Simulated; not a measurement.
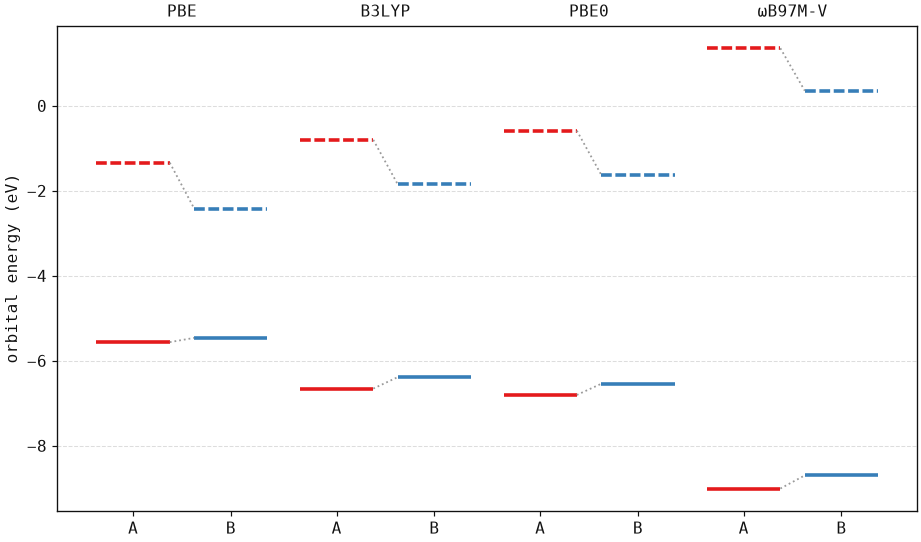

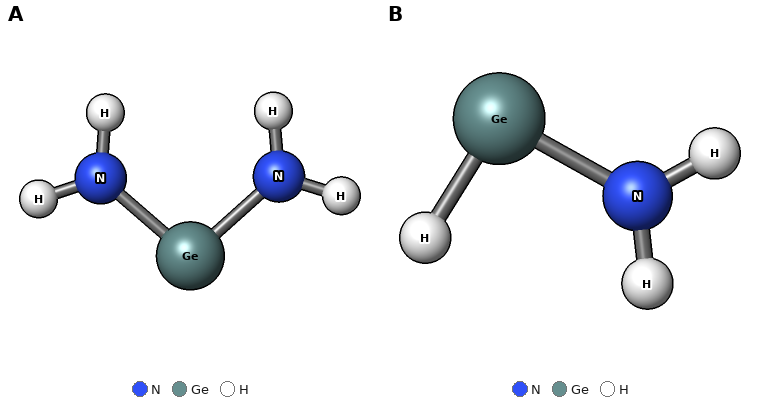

One change: A, GeN₂H₄ (SMILES [NH2][Ge][NH2]), becomes B, GeNH₃ (SMILES [NH2][GeH]). NH₂ on Ge is replaced by H. HOMO (solid) and LUMO (dashed) computed in def2-TZVPP at PBE0-D4/def2-TZVP geometries, both minima by their frequencies, gas phase. Empty levels above zero depend strongly on the basis.

**What does the change do to HOMO and LUMO?**

PBE: the HOMO rises by 0.10 eV, the LUMO falls by 1.08 eV, and the separation goes from 4.22 to 3.04 eV. B3LYP: the HOMO rises by 0.27 eV, the LUMO falls by 1.05 eV, and the separation goes from 5.85 to 4.54 eV. PBE0: the HOMO rises by 0.26 eV, the LUMO falls by 1.04 eV, and the separation goes from 6.22 to 4.92 eV. ωB97M-V: the HOMO rises by 0.31 eV, the LUMO falls by 1.00 eV, and the separation goes from 10.36 to 9.05 eV.

**Do the functionals agree on the effect?**

They agree on the direction for both levels; the HOMO shift lies between 0.10 and 0.31 eV and the LUMO shift between −1.08 and −1.00 eV, while the separations themselves differ by up to 6.1 eV between functionals.
